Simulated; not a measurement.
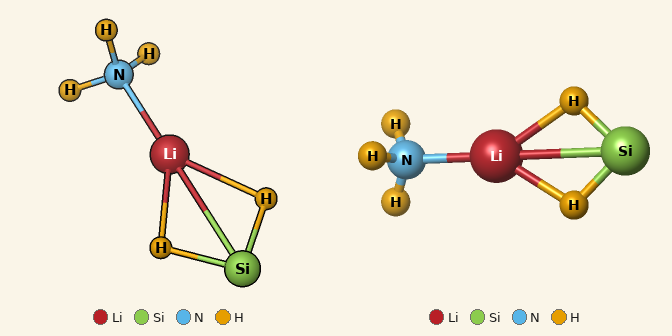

Both panels show the same species.

The species has charge +1 and is a spin singlet. The computed structure is the end point of a PBE0-D4/def2-TZVP optimisation. No frequency run is at hand to confirm it as a minimum.

Question: Count the atoms of each element.

Answer: H₅LiNSi⁺, 8 atoms: 5 hydrogen, 1 lithium, 1 nitrogen and 1 silicon.

Question: Count the bonded pairs by element.

Answer: 3 N–H, 2 Li–H, 2 Si–H, 1 Li–Si, 1 Li–N. Sticks follow a distance rule.

The PBE0-D4/def2-TZVP run behind this (8 atoms in its input) took 8.5 s on 2 threads of Arm Neoverse V1. The host was shared with other jobs. The program was a development build.
